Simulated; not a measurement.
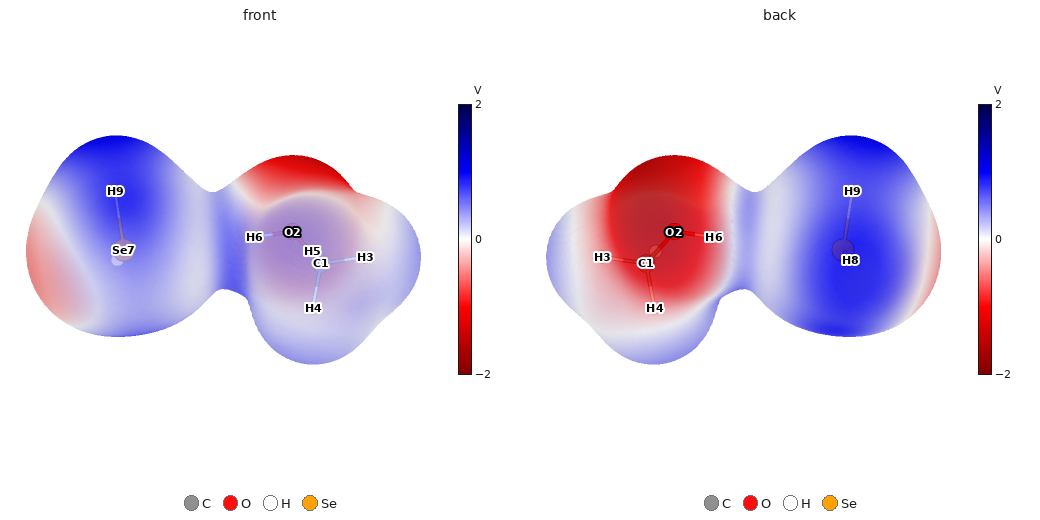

CH4O···H2Se. The electrostatic potential painted on the density surface at 0.001 e/bohr³, seen from the front and from behind; the colour scale runs from red (negative) to blue (positive).

Geometry: rigid move from PBE0-D4/def2-TZVP.

Method: RKS PBE0-D4/def2-TZVPPD.

The calculation's input:

```
crystal:
  periodic: [false, false, false]
  atoms:
    - {symbol: C, position_ang: [-0.275904, 0.331221, -1.644748]}
    - {symbol: O, position_ang: [-0.942284, -0.329515, -0.598371]}
    - {symbol: H, position_ang: [-0.898725, 0.242685, -2.536383]}
    - {symbol: H, position_ang: [0.701721, -0.115903, -1.868902]}
    - {symbol: H, position_ang: [-0.127633, 1.399801, -1.439946]}
    - {symbol: H, position_ang: [-0.398606, -0.255710, 0.195875]}
    - {symbol: Se, position_ang: [1.253386, -0.138945, 2.914640]}
    - {symbol: H, position_ang: [1.097132, -1.580757, 3.137487]}
    - {symbol: H, position_ang: [0.049168, 0.147011, 3.702459]}
basis:
  gaussian: {orbitals: "def2-TZVPPD.json"}
hamiltonian: {xc: pbe0, dispersion: d4}
output: {orbitals: {seedname: orbitals}}
```

Run with:

```sh
dft run in.yaml --threads 4 --pin off --events-out ev --progress --plain --max-ram 9574MiB
```

**Describe the electrostatic potential map.**

The most negative region (about −1.5 V) lies over O2, the most positive (about +1.1 V) over H8 and H9. O2 is a likely acceptor of a hydrogen bond.

Time and hardware: the PBE0-D4/def2-TZVPPD run behind this (9 atoms in its input) took 3.6 s (wall time) on 4 threads of Arm Neoverse N1. The host was shared with other jobs. The program was a development build.
